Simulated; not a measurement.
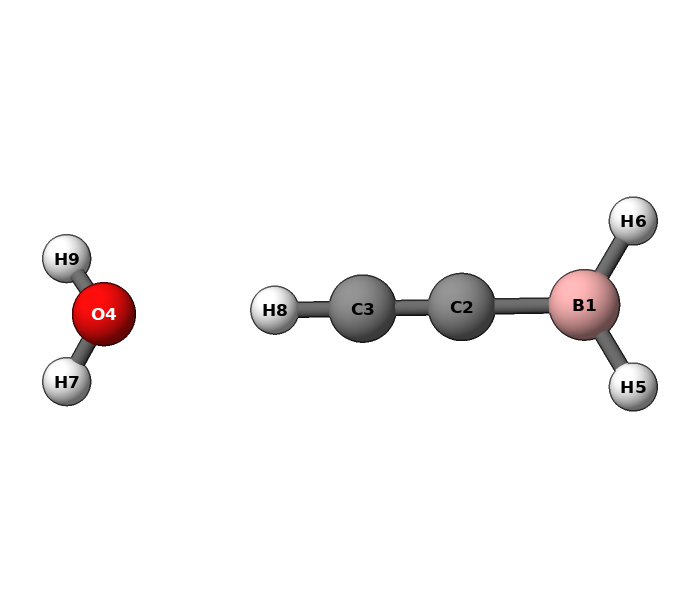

The questions are on Mulliken charges. The computed structure is the end point of a PBE0-D4/def2-TZVP optimisation. No frequency run is at hand to confirm it as a minimum. Properties computed with RKS PBE0-D4/def2-TZVP.

Give the Mulliken charges atom by atom.

| atom | value (e) |
| --- | --- |
| B1 | −0.06 |
| C2 | 0.08 |
| C3 | −0.27 |
| O4 | −0.65 |
| H5 | 0.03 |
| H6 | 0.03 |
| H7 | 0.34 |
| H8 | 0.17 |
| H9 | 0.34 |

Mulliken values depend strongly on the basis set and can even reverse the polarity of a bond.

Timing: the PBE0-D4/def2-TZVP run behind this (9 atoms in its input) took 46 s on 2 threads of Arm Neoverse V1. The host was shared with other jobs. The program was a development build.
